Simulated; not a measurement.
# Rb3Al: one candidate structure, part 2 of 4

Where does Rb3Al go from the start given, A15 type (Pm-3n, No. 223)?

DFT PBE, scalar-relativistic, plane waves, PAW. Earlier steps stand in the parts before.

### 3 Coarse relaxation (candidate A)

input.yaml reads:

```yaml
crystal:
  lattice:
    - [6.5913537095, 0.0, 0.0]
    - [0.0, 6.5913537095, 0.0]
    - [0.0, 0.0, 6.5913537095]
  atoms:
    - { symbol: Rb, position: [0.0, 0.5, 0.25] }
    - { symbol: Rb, position: [0.0, 0.5, 0.75] }
    - { symbol: Rb, position: [0.25, 0.0, 0.5] }
    - { symbol: Rb, position: [0.75, 0.0, 0.5] }
    - { symbol: Rb, position: [0.5, 0.75, 0.0] }
    - { symbol: Rb, position: [0.5, 0.25, 0.0] }
    - { symbol: Al, position: [0.0, 0.0, 0.0] }
    - { symbol: Al, position: [0.5, 0.5, 0.5] }
basis:
  ecutwfc: 420
kpoints:
  mp_grid: { grid: [4, 4, 4] }
hamiltonian:
  xc: pbe
scf:
  occupations: { method: gaussian, width: 0.1 }
  lower_state_search: "off"
output:
  forces: true
  stress: true
  eigenvalues: true
relax:
  adjacent_minimum: "off"
  f_tol: 0.04
  max_steps: 70
  cell: { stress_tol: 0.4 }
```

Launch:

```console
$ dft run input.yaml --threads 1 --pin off --max-ram 2560MiB --backend cpu --events-out ev --progress --plain --runs-dir out
```

The log of the run:

```text
Warning: RAYON_NUM_THREADS=1 ignored (pool sized by the plan → 1); use --threads N
Engine: dft, x86_64-unknown-linux-gnu
Pseudopotentials: kind: paw
Pseudopotential: Rb, paw, valence charge 9, recommended cutoff 420 eV (normal), Rb.paw
Pseudopotential: Al, paw, valence charge 3, recommended cutoff 420 eV (normal), Al.paw
Functional definition: PBE
  parameter kappa = 0.804
  parameter beta = 0.06672455060314922
  exchange = pbe_x(kappa = kappa, mu = beta*pi^2/3)
  correlation = pbe_c(beta = beta)
Crystal: 8 atoms, lattice volume = 286.368 Å³
Basis set: ecut = 420 eV, 5575 PW (Γ), exchange–correlation on 90×90×90 points (8 copies of the dense FFT grid, shifted against one another)
Bands: 38, of which v1, the nominal top of the filled ones, is band 30 counted from 1 (29 counted from 0)
Symmetry: 48 space group operations
Space group: Pm-3n (ITA 223), of the structure as read, at distance tolerance 6.6e-5 Å
k-points: 10 of 64
Non-local potential: Rb, projectors of the file, l = 0: 3, l = 1: 2, l = 2: 2
Non-local potential: Al, projectors of the file, l = 0: 2, l = 1: 2, l = 2: 1
PAW form: soft (Blöchl's): semilocal exchange-correlation on the pseudo side does not see the compensation charge
PAW one-centre angular grid: Rb, 110 points (default); XC on 64 Gauss nodes
PAW one-centre angular grid: Al, 110 points (default); XC on 64 Gauss nodes
Initial density: superposition of atomic densities (neutral atoms: chi_scale 0, normalization atom), corrected by the library's trained network
Initial wavefunctions: pseudopotential atomic-orbital guess
Functional: x = pbe(κ = 0.804, μ = 0.2195149727645171), c = pbe(β = 0.06672455060314922)
SCF iter   1: F=—  HF=-20674.274062 eV  |F-HF|=—  |Δ(HF+E_count)|=         —  Δρ=1.10e-3  dr2=2.73e-3  ethr=1.77e-3  ⟨swp⟩=11.0  Hψ=2083  notcnv=0
preconditioner: auto → Kerker (q_TF=auto, 2.103 Å⁻¹)  [metal: Δε(μ)=0.045 eV  Ē_g=11.406 eV  σ=0.100 eV  W_gap=0.24  n_scr=32 (ndim 8)  ℏωp=15.2 eV  f_vac=0.000  D(μ)=8.83/eV (n_scr^D=80)]
SCF iter   2: F=—  HF=-20674.272111 eV  |F-HF|=—  |Δ(HF+E_count)|=   1.95e-3  Δρ=7.67e-4  dr2=1.22e-3  ethr=4.54e-6  ⟨swp⟩=2.4  Hψ=769  notcnv=0
SCF iter   3: F=—  HF=-20674.273349 eV  |F-HF|=—  |Δ(HF+E_count)|=   1.24e-3  Δρ=2.41e-4  dr2=1.65e-4  ethr=2.04e-6  ⟨swp⟩=2.9  Hψ=706  notcnv=0
SCF iter   4: F=—  HF=-20674.273405 eV  |F-HF|=—  |Δ(HF+E_count)|=   5.65e-5  Δρ=1.65e-4  dr2=6.66e-5  ethr=2.75e-7  ⟨swp⟩=1.9  Hψ=393  notcnv=0
SCF iter   5: F=—  HF=-20674.273327 eV  |F-HF|=—  |Δ(HF+E_count)|=   7.77e-5  Δρ=2.96e-5  dr2=3.36e-6  ethr=1.11e-7  ⟨swp⟩=2.2  Hψ=675  notcnv=0
SCF iter   6: F=—  HF=-20674.273328 eV  |F-HF|=—  |Δ(HF+E_count)|=   8.59e-7  Δρ=8.36e-6  dr2=3.84e-7  ethr=5.61e-9  ⟨swp⟩=2.6  Hψ=653  notcnv=0
SCF iter   7: F=-20674.273328 eV  HF=-20674.273328 eV  |F-HF|=3.08e-8  |Δ(HF+E_count)|=   1.63e-9  Δρ=5.09e-6  dr2=6.51e-8  ethr=1.67e-10  ⟨swp⟩=10.5  Hψ=1708  notcnv=0
SCF 1 converged in 7 iterations: F = -20674.273328 eV  dr2 = 6.51e-8
relax step   1: F+E_penalty+E_count = -20674.27332826 eV  Δ(F+E_penalty+E_count) = +0.000e0 eV  max|allowed force component| = 4.640e-17 eV/Å  Δτ_max = 0.0000 Å  P = +5.957 GPa  Ω = 286.368 Å³  (7 SCF iters, dr2 threshold 1.00e-7 eV, accepted)
Crystal: 8 atoms, lattice volume = 330.324 Å³
Basis set: ecut = 420 eV, 6451 PW (Γ), exchange–correlation on 90×90×90 points (8 copies of the dense FFT grid, shifted against one another)
Initial density: handed on by an earlier stage of this run
Initial wavefunctions: those handed on with the density
iter 1 solved again at ethr=1.87e-4 eV; its pass at ethr=3.10e-3 eV (dr2=1.12e-1 eV) is discarded
SCF iter   1: F=—  HF=-20675.493966 eV  |F-HF|=—  |Δ(HF+E_count)|=         —  Δρ=2.89e-3  dr2=1.14e-1  ethr=1.87e-4  ⟨swp⟩=1.0  Hψ=1905  notcnv=0
preconditioner: auto → Kerker (q_TF=auto, 2.053 Å⁻¹)  [metal: Δε(μ)=0.098 eV  Ē_g=11.466 eV  σ=0.100 eV  W_gap=0.43  n_scr=56 (ndim 8)  ℏωp=14.2 eV  f_vac=0.000  D(μ)=8.06/eV (n_scr^D=56)]
SCF iter   2: F=—  HF=-20675.472919 eV  |F-HF|=—  |Δ(HF+E_count)|=   2.10e-2  Δρ=1.87e-3  dr2=5.26e-2  ethr=1.87e-4  ⟨swp⟩=1.1  Hψ=382  notcnv=0
SCF iter   3: F=—  HF=-20675.459031 eV  |F-HF|=—  |Δ(HF+E_count)|=   1.39e-2  Δρ=5.53e-4  dr2=1.39e-3  ethr=8.77e-5  ⟨swp⟩=2.1  Hψ=471  notcnv=0
SCF iter   4: F=—  HF=-20675.459212 eV  |F-HF|=—  |Δ(HF+E_count)|=   1.82e-4  Δρ=1.26e-4  dr2=1.50e-4  ethr=2.32e-6  ⟨swp⟩=2.0  Hψ=452  notcnv=0
SCF iter   5: F=—  HF=-20675.459131 eV  |F-HF|=—  |Δ(HF+E_count)|=   8.09e-5  Δρ=4.01e-5  dr2=1.60e-5  ethr=2.50e-7  ⟨swp⟩=3.0  Hψ=686  notcnv=0
SCF iter   6: F=-20675.459130 eV  HF=-20675.459130 eV  |F-HF|=4.75e-7  |Δ(HF+E_count)|=   1.88e-6  Δρ=1.02e-5  dr2=7.10e-7  ethr=1.33e-9  ⟨swp⟩=6.9  Hψ=1842  notcnv=0
SCF 2 converged in 6 iterations: F = -20675.459130 eV  dr2 = 7.10e-7
relax step   2: F+E_penalty+E_count = -20675.45913000 eV  Δ(F+E_penalty+E_count) = -1.186e0 eV  max|allowed force component| = 5.956e-17 eV/Å  Δτ_max = 0.0000 Å  P = +2.986 GPa  Ω = 330.324 Å³  energy of the carried Pulay correction = -1.674e-3 eV  (6 SCF iters, dr2 threshold 8.00e-7 eV, accepted)
Crystal: 8 atoms, lattice volume = 378.843 Å³
Basis set: ecut = 420 eV, 7441 PW (Γ), exchange–correlation on 90×90×90 points (8 copies of the dense FFT grid, shifted against one another)
iter 1 solved again at ethr=1.35e-4 eV; its pass at ethr=3.10e-3 eV (dr2=8.09e-2 eV) is discarded
SCF iter   1: F=—  HF=-20676.081721 eV  |F-HF|=—  |Δ(HF+E_count)|=         —  Δρ=2.16e-3  dr2=8.17e-2  ethr=1.35e-4  ⟨swp⟩=1.0  Hψ=1893  notcnv=0
preconditioner: auto → Kerker (q_TF=auto, 2.007 Å⁻¹)  [metal: Δε(μ)=0.039 eV  Ē_g=3.083 eV  σ=0.100 eV  W_gap=0.22  n_scr=56 (ndim 8)  ℏωp=6.6 eV  f_vac=0.000  D(μ)=8.43/eV (n_scr^D=56)]
SCF iter   2: F=—  HF=-20676.068444 eV  |F-HF|=—  |Δ(HF+E_count)|=   1.33e-2  Δρ=1.43e-3  dr2=3.88e-2  ethr=1.35e-4  ⟨swp⟩=1.0  Hψ=380  notcnv=0
SCF iter   3: F=—  HF=-20676.059359 eV  |F-HF|=—  |Δ(HF+E_count)|=   9.08e-3  Δρ=4.44e-4  dr2=1.23e-3  ethr=6.47e-5  ⟨swp⟩=2.1  Hψ=467  notcnv=0
SCF iter   4: F=—  HF=-20676.059514 eV  |F-HF|=—  |Δ(HF+E_count)|=   1.55e-4  Δρ=1.02e-4  dr2=1.12e-4  ethr=2.04e-6  ⟨swp⟩=2.1  Hψ=469  notcnv=0
SCF iter   5: F=—  HF=-20676.059435 eV  |F-HF|=—  |Δ(HF+E_count)|=   7.93e-5  Δρ=3.14e-5  dr2=1.13e-5  ethr=1.87e-7  ⟨swp⟩=2.9  Hψ=674  notcnv=0
SCF iter   6: F=-20676.059435 eV  HF=-20676.059435 eV  |F-HF|=3.43e-7  |Δ(HF+E_count)|=   2.55e-7  Δρ=8.99e-6  dr2=6.89e-7  ethr=1.33e-9  ⟨swp⟩=6.8  Hψ=1865  notcnv=0
SCF 3 converged in 6 iterations: F = -20676.059435 eV  dr2 = 6.89e-7
relax step   3: F+E_penalty+E_count = -20676.05943518 eV  Δ(F+E_penalty+E_count) = -6.003e-1 eV  max|allowed force component| = 4.857e-17 eV/Å  Δτ_max = 0.0000 Å  P = +1.171 GPa  Ω = 378.843 Å³  energy of the carried Pulay correction = -3.267e-3 eV  (6 SCF iters, dr2 threshold 8.00e-7 eV, accepted)
Crystal: 8 atoms, lattice volume = 418.417 Å³
Basis set: ecut = 420 eV, 8217 PW (Γ), exchange–correlation on 90×90×90 points (8 copies of the dense FFT grid, shifted against one another)
iter 1 solved again at ethr=5.63e-5 eV; its pass at ethr=3.10e-3 eV (dr2=3.38e-2 eV) is discarded
SCF iter   1: F=—  HF=-20676.241559 eV  |F-HF|=—  |Δ(HF+E_count)|=         —  Δρ=1.28e-3  dr2=3.40e-2  ethr=5.63e-5  ⟨swp⟩=1.2  Hψ=1829  notcnv=0
preconditioner: auto → Kerker (q_TF=auto, 1.974 Å⁻¹)  [metal: Δε(μ)=0.047 eV  Ē_g=3.014 eV  σ=0.100 eV  W_gap=0.25  n_scr=56 (ndim 8)  ℏωp=6.3 eV  f_vac=0.000  D(μ)=9.21/eV (n_scr^D=56)]
SCF iter   2: F=—  HF=-20676.236776 eV  |F-HF|=—  |Δ(HF+E_count)|=   4.78e-3  Δρ=8.68e-4  dr2=1.65e-2  ethr=5.63e-5  ⟨swp⟩=1.0  Hψ=380  notcnv=0
SCF iter   3: F=—  HF=-20676.233353 eV  |F-HF|=—  |Δ(HF+E_count)|=   3.42e-3  Δρ=2.72e-4  dr2=5.58e-4  ethr=2.75e-5  ⟨swp⟩=2.0  Hψ=443  notcnv=0
SCF iter   4: F=—  HF=-20676.233362 eV  |F-HF|=—  |Δ(HF+E_count)|=   8.65e-6  Δρ=6.15e-5  dr2=4.35e-5  ethr=9.31e-7  ⟨swp⟩=2.1  Hψ=459  notcnv=0
SCF iter   5: F=—  HF=-20676.233376 eV  |F-HF|=—  |Δ(HF+E_count)|=   1.37e-5  Δρ=1.81e-5  dr2=4.16e-6  ethr=7.26e-8  ⟨swp⟩=3.0  Hψ=686  notcnv=0
SCF iter   6: F=-20676.233376 eV  HF=-20676.233376 eV  |F-HF|=1.33e-7  |Δ(HF+E_count)|=   4.50e-7  Δρ=5.87e-6  dr2=3.37e-7  ethr=1.33e-9  ⟨swp⟩=9.1  Hψ=1840  notcnv=0
SCF 4 converged in 6 iterations: F = -20676.233376 eV  dr2 = 3.37e-7
relax step   4: F+E_penalty+E_count = -20676.23337617 eV  Δ(F+E_penalty+E_count) = -1.739e-1 eV  max|allowed force component| = 8.442e-17 eV/Å  Δτ_max = 0.0000 Å  P = +0.317 GPa  Ω = 418.417 Å³  energy of the carried Pulay correction = -4.407e-3 eV  (6 SCF iters, dr2 threshold 8.00e-7 eV, accepted)
Crystal: 8 atoms, lattice volume = 435.274 Å³
Basis set: ecut = 420 eV, 8409 PW (Γ), exchange–correlation on 90×90×90 points (8 copies of the dense FFT grid, shifted against one another)
iter 1 solved again at ethr=8.31e-6 eV; its pass at ethr=3.10e-3 eV (dr2=4.99e-3 eV) is discarded
SCF iter   1: F=—  HF=-20676.253932 eV  |F-HF|=—  |Δ(HF+E_count)|=         —  Δρ=4.84e-4  dr2=5.08e-3  ethr=8.31e-6  ⟨swp⟩=1.5  Hψ=1796  notcnv=0
preconditioner: auto → Kerker (q_TF=auto, 1.961 Å⁻¹)  [metal: Δε(μ)=0.048 eV  Ē_g=2.995 eV  σ=0.100 eV  W_gap=0.26  n_scr=56 (ndim 8)  ℏωp=6.2 eV  f_vac=0.000  D(μ)=9.66/eV (n_scr^D=56)]
SCF iter   2: F=—  HF=-20676.253292 eV  |F-HF|=—  |Δ(HF+E_count)|=   6.40e-4  Δρ=3.29e-4  dr2=2.48e-3  ethr=8.31e-6  ⟨swp⟩=1.0  Hψ=380  notcnv=0
SCF iter   3: F=—  HF=-20676.252812 eV  |F-HF|=—  |Δ(HF+E_count)|=   4.80e-4  Δρ=9.32e-5  dr2=9.61e-5  ethr=4.13e-6  ⟨swp⟩=2.0  Hψ=442  notcnv=0
SCF iter   4: F=—  HF=-20676.252859 eV  |F-HF|=—  |Δ(HF+E_count)|=   4.76e-5  Δρ=2.51e-5  dr2=6.61e-6  ethr=1.60e-7  ⟨swp⟩=2.0  Hψ=457  notcnv=0
SCF iter   5: F=—  HF=-20676.252865 eV  |F-HF|=—  |Δ(HF+E_count)|=   5.80e-6  Δρ=5.73e-6  dr2=3.34e-7  ethr=1.10e-8  ⟨swp⟩=2.0  Hψ=444  notcnv=0
SCF iter   6: F=—  HF=-20676.252769 eV  |F-HF|=—  |Δ(HF+E_count)|=   9.65e-5  Δρ=2.22e-6  dr2=4.38e-8  ethr=5.57e-10  ⟨swp⟩=3.0  Hψ=687  notcnv=0
SCF iter   7: F=-20676.252769 eV  HF=-20676.252769 eV  |F-HF|=3.02e-10  |Δ(HF+E_count)|=   2.90e-8  Δρ=6.42e-7  dr2=2.62e-9  ethr=8.53e-12  ⟨swp⟩=4.3  Hψ=1719  notcnv=0
SCF 5 converged in 7 iterations: F = -20676.252769 eV  dr2 = 2.62e-9
relax step   5: F+E_penalty+E_count = -20676.25276882 eV  Δ(F+E_penalty+E_count) = -1.939e-2 eV  max|allowed force component| = 1.093e-16 eV/Å  Δτ_max = 0.0000 Å  P = +0.069 GPa  Ω = 435.274 Å³  energy of the carried Pulay correction = -4.856e-3 eV  (7 SCF iters, accepted)
Basis set: ecut = 420 eV, 8409 PW (Γ), exchange–correlation on 108×108×108 points (8 copies of the dense FFT grid, shifted against one another)
Initial wavefunctions: pseudopotential atomic-orbital guess (no wavefunctions were taken with the density)
iter 1 solved again at ethr=4.57e-7 eV; its pass at ethr=3.10e-3 eV (dr2=2.74e-4 eV) is discarded
SCF iter   1: F=—  HF=-20676.278295 eV  |F-HF|=—  |Δ(HF+E_count)|=         —  Δρ=1.77e-4  dr2=1.19e-4  ethr=4.57e-7  ⟨swp⟩=3.2  Hψ=2877  notcnv=0
preconditioner: auto → Kerker (q_TF=auto, 1.961 Å⁻¹)  [metal: Δε(μ)=0.038 eV  Ē_g=3.006 eV  σ=0.100 eV  W_gap=0.21  n_scr=56 (ndim 8)  ℏωp=6.2 eV  f_vac=0.000  D(μ)=9.90/eV (n_scr^D=56)]
SCF iter   2: F=—  HF=-20676.278554 eV  |F-HF|=—  |Δ(HF+E_count)|=   2.59e-4  Δρ=9.45e-5  dr2=3.60e-5  ethr=1.99e-7  ⟨swp⟩=2.0  Hψ=443  notcnv=0
SCF iter   3: F=—  HF=-20676.278748 eV  |F-HF|=—  |Δ(HF+E_count)|=   1.94e-4  Δρ=7.43e-6  dr2=6.58e-7  ethr=6.00e-8  ⟨swp⟩=2.0  Hψ=460  notcnv=0
SCF iter   4: F=—  HF=-20676.279013 eV  |F-HF|=—  |Δ(HF+E_count)|=   2.65e-4  Δρ=2.58e-6  dr2=5.05e-8  ethr=1.10e-9  ⟨swp⟩=2.1  Hψ=478  notcnv=0
SCF iter   5: F=-20676.279013 eV  HF=-20676.279013 eV  |F-HF|=5.02e-10  |Δ(HF+E_count)|=   2.94e-8  Δρ=7.51e-7  dr2=3.60e-9  ethr=8.53e-12  ⟨swp⟩=8.7  Hψ=1870  notcnv=0
SCF 6 converged in 5 iterations: F = -20676.279013 eV  dr2 = 3.60e-9
relax step   6: F+E_penalty+E_count = -20676.27901301 eV  Δ(F+E_penalty+E_count) = -2.624e-2 eV  max|allowed force component| = 1.301e-16 eV/Å  Δτ_max = 0.0000 Å  P = +0.116 GPa  Ω = 435.274 Å³  stress off target by 1.16e-1 GPa  SCF on the basis re-selected at this cell (its energy is not comparable with the rows above)  (5 SCF iters)
basis re-selected at this cell: Δ(F+E_penalty+E_count) = -2.624e-2 eV, ΔP = +0.047 GPa vs the last step (what re-selecting the basis moved, of the pressure what is left beyond the Pulay correction that the steps carried, after the strain that the cell walked since its last selection, with what the two solves' SCF thresholds leave and, on support functions, any second-order correction that the steps lacked; it is no measure of the basis error at this ecutwfc). The dense FFT grid was sized anew with the basis: this SCF ran on 54×54×54 points, the steps before it on 45×45×45, so part of this shift can come from that change (see relax.cell in the input reference). This SCF's stress stands 1.16e-1 GPa from its target on what of the cell is left free (relax.cell.stress_tol is 4.00e-1 GPa) and its largest allowed force component is 1.30e-16 eV/Å (relax.f_tol is 4.00e-2 eV/Å): within both
SCF converged after 5 iterations
Free energy (F): -20676.279013 eV
Harris-Foulkes:  -20676.279013 eV  (|F-HF|=5.02e-10)
Internal energy: -20676.229677 eV  (E = F + TS)
E sigma→0 (E₀):  -20676.254345 eV
Entropy (-TS):   -0.049336 eV (-6.167 meV/atom)
Fermi energy:    3.406404 eV
--- Per-component energies (eV) ---
  E_band       = -616.301293
  E_kinetic    = 1184.737897
  E_local      = -3860.339068  (includes V_loc(G=0)·N_el)
  E_nonlocal   = 1063.765852
  E_hartree    = 1044.905642
  E_xc         = -852.555990
  E_vxc        = -865.549827  (∫ρ·V_xc dr)
  E_paw        = -16642.268313  (= ΣΔE_a)
  E_vpaw       = -228.727885  (= ΣTr[D̂ρ^β])
  E_aug_tail   = -0.000009  (compensation charges beyond the density's cutoff)
  E_ewald      = -2614.475687
  E_smearing   = -0.049336  (= −TS)
  E_closure    = -0.000000  (closes the sum)
  Σ components = -20676.279013   (vs F -20676.279013, Δ=0.00e0)
--- Forces (eV/Å), atoms counted from 1 ---
  atom   1  Rb    -0.00000000     0.00000000    -0.00000000
  atom   2  Rb     0.00000000    -0.00000000     0.00000000
  atom   3  Rb     0.00000000     0.00000000    -0.00000000
  atom   4  Rb    -0.00000000    -0.00000000     0.00000000
  atom   5  Rb     0.00000000    -0.00000000     0.00000000
  atom   6  Rb    -0.00000000     0.00000000    -0.00000000
  atom   7  Al    -0.00000000     0.00000000    -0.00000000
  atom   8  Al    -0.00000000     0.00000000    -0.00000000
  max |Σ_I F_I| component: 4.18e-17 eV/Å
--- Stress (GPa, compression-positive) ---
        0.115990       0.000000      -0.000000
        0.000000       0.115990      -0.000000
       -0.000000      -0.000000       0.115990
  P = ⅓ Tr σ = 0.1160 GPa (1.160 kbar)
--- Band table (eV; the first three rows and the last of 10) ---
  k-point 0: bands = ["-25.1911", "-25.1785", "-25.1785", "-25.1329", "-25.1329", "-25.1329", "-9.7032", "-9.7032", "-9.6443", "-9.3362", "-9.3362", "-9.3362", "-9.1971", "-9.1971", "-9.1971", "-9.1897", "-9.1897", "-9.1897", "-9.1549", "-9.1549", "-9.1549", "-9.0515", "-9.0515", "-9.0515", "-1.0762", "-0.6737", "3.0637", "3.0637", "3.0637", "3.3798", "3.5656", "3.5656", "3.5656", "4.0729", "4.0729", "5.1377", "5.1377", "5.1377"]
  k-point 1: bands = ["-25.1880", "-25.1798", "-25.1730", "-25.1401", "-25.1329", "-25.1329", "-9.6994", "-9.6803", "-9.5890", "-9.3337", "-9.3337", "-9.3129", "-9.2152", "-9.2152", "-9.2110", "-9.1910", "-9.1680", "-9.1680", "-9.1612", "-9.1610", "-9.1610", "-9.1499", "-9.0519", "-9.0519", "-0.9862", "-0.6983", "2.7114", "2.7285", "3.1331", "3.1331", "3.5414", "3.5414", "4.2243", "4.4738", "4.5750", "5.1017", "5.1017", "5.2735"]
  k-point 2: bands = ["-25.1834", "-25.1834", "-25.1572", "-25.1572", "-25.1329", "-25.1329", "-9.6889", "-9.6889", "-9.3799", "-9.3799", "-9.3315", "-9.3315", "-9.2596", "-9.2596", "-9.2205", "-9.2205", "-9.1761", "-9.1761", "-9.1717", "-9.1717", "-9.1541", "-9.1541", "-9.0523", "-9.0523", "-0.8080", "-0.8080", "2.4541", "2.4541", "3.2175", "3.2175", "3.5054", "3.5054", "4.8227", "4.8227", "5.0923", "5.0923", "5.1034", "5.1034"]
  k-point 9: bands = ["-25.1579", "-25.1579", "-25.1579", "-25.1579", "-25.1579", "-25.1579", "-9.3922", "-9.3922", "-9.3922", "-9.3922", "-9.3922", "-9.3922", "-9.3092", "-9.3092", "-9.2088", "-9.2088", "-9.2088", "-9.2088", "-9.2088", "-9.2088", "-9.1758", "-9.1758", "-9.1758", "-9.1758", "-0.6803", "-0.6803", "2.8417", "2.8417", "2.8417", "2.8417", "2.8417", "2.8417", "5.2185", "5.2185", "5.2185", "5.2185", "5.2185", "5.2185"]
--- Relaxed structure (5 steps of the walk, 5 accepted, 1 SCFs on fresh bases) ---
  F+E_penalty+E_count = -20676.27901301 eV   max|allowed force component| = 1.301e-16 eV/Å   (the final SCF, on the basis selected at the relaxed cell)
  cell:  # Å, volume = 435.2739 Å³
    - [7.578574614298924, 4.1086505480261036e-33, 2.0543252740130515e-33]
    - [6.162975822039154e-33, 7.578574614298924, 0.0]
    - [2.9530925813937607e-33, 0.0, 7.578574614298924]
  atoms:
    - { symbol: Rb, position: [1.3871432479944127e-34, 0.49999999999999994, 0.24999999999999997] }
    - { symbol: Rb, position: [2.2637142966447514e-34, 0.49999999999999994, 0.75] }
    - { symbol: Rb, position: [0.24999999999999997, 3.5093278440758304e-34, 0.49999999999999994] }
    - { symbol: Rb, position: [0.75, 2.3892648374670647e-34, 0.49999999999999994] }
    - { symbol: Rb, position: [0.49999999999999994, 0.75, -5.448132559319806e-35] }
    - { symbol: Rb, position: [0.49999999999999994, 0.24999999999999997, 1.5979159741021774e-34] }
    - { symbol: Al, position: [-3.1874619121495343e-34, 4.6263472012101146e-35, 6.391663896408707e-36] }
    - { symbol: Al, position: [0.49999999999999994, 0.49999999999999994, 0.49999999999999994] }
```

Wall time 23 s (1 thread of Intel Xeon 6975P-C (Granite Rapids), shared host); peak memory 0.6 GiB.

Step by step:

| step | energy from step 1 (eV/cell) | largest force component (eV/Å) | pressure (GPa) | volume (Å³) |
| --- | --- | --- | --- | --- |
| 1 | 0.0000 | 0.0000 | 5.96 | 286.37 |
| 2 | -1.1858 | 0.0000 | 2.99 | 330.32 |
| 3 | -1.7861 | 0.0000 | 1.17 | 378.84 |
| 4 | -1.9600 | 0.0000 | 0.32 | 418.42 |
| 5 | -1.9794 | 0.0000 | 0.07 | 435.27 |
| 6 | -2.0057 | 0.0000 | 0.12 | 435.27 |

Step 1 is the start. Step 6 repeats the geometry before it on a plane-wave basis chosen anew for that cell, so its energy need not be comparable with the rows above.

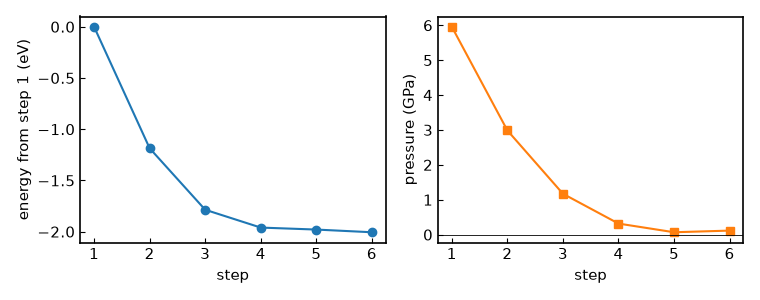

Energy and pressure along the relaxation.

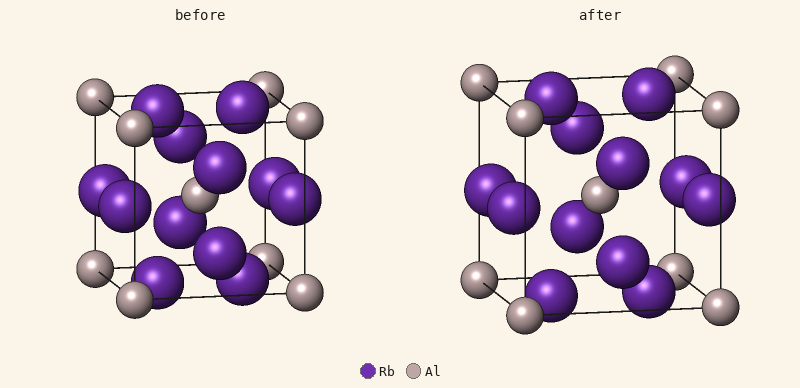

The structure before (left) and after (right) the relaxation, drawn at the same scale.

|  | before | after | change |
| --- | --- | --- | --- |
| a (Å) | 6.591 | 7.579 | +15.0 % |
| b (Å) | 6.591 | 7.579 | +15.0 % |
| c (Å) | 6.591 | 7.579 | +15.0 % |
| volume (Å³/atom) | 35.80 | 54.41 | +52.0 % |
| shortest distance (Å) | 3.296 | 3.789 | +15.0 % |
| space group (0.01 Å) | Pm-3n | Pm-3n | same |

The run keeps the 48 symmetry operations of the start, so it could not have lowered the symmetry.

(Part 2 of 4 ends here.)
